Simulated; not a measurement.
The electronic bands computed for GaSb wire along [110], 36 atoms a period, H-terminated.

Method: DFT r2SCAN, plane waves, PAW; bands of a perfect wire at the PBE geometry; PAW set soft_1. Settings: cutoff 500 eV, 1×1×14 k-mesh, Fermi-Dirac occupations, smearing width 0.05 eV, PAW set soft 1. The program's warnings: k point list ram cut and slots ram shed. Spin-orbit coupling is left out.

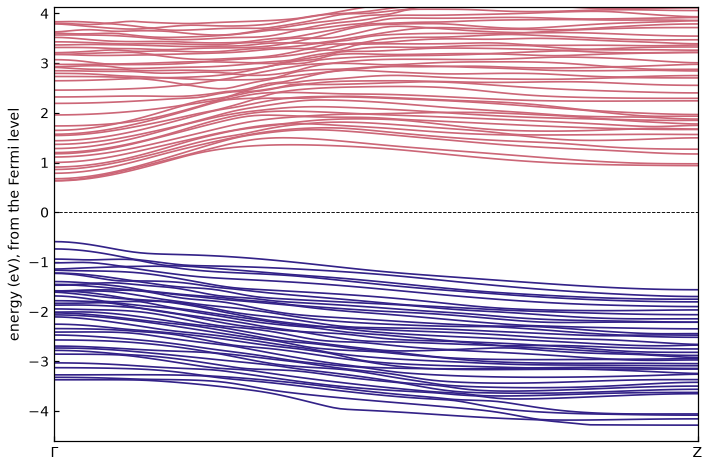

Electronic bands along the path; lines of filled and empty bands in two colours.

What are the main numbers here, and why do they look so?

The 524 valence electrons fill 262 bands exactly, which allows a gap. On this path the gap is direct, 1.22 eV, with the valence top at Γ and the conduction bottom at Γ.

Measured cost: 1.7 h on 4 threads of Arm Neoverse V1, shared host (SCF and bands, r2SCAN, Ga9Sb9H10, 56 atoms, k-mesh 1×1×14, cutoff 500 eV).

[Hosts, paths, dates, database ids (printed as entryN), source tags and the programs' standing remarks are cut or masked in the printed files.]
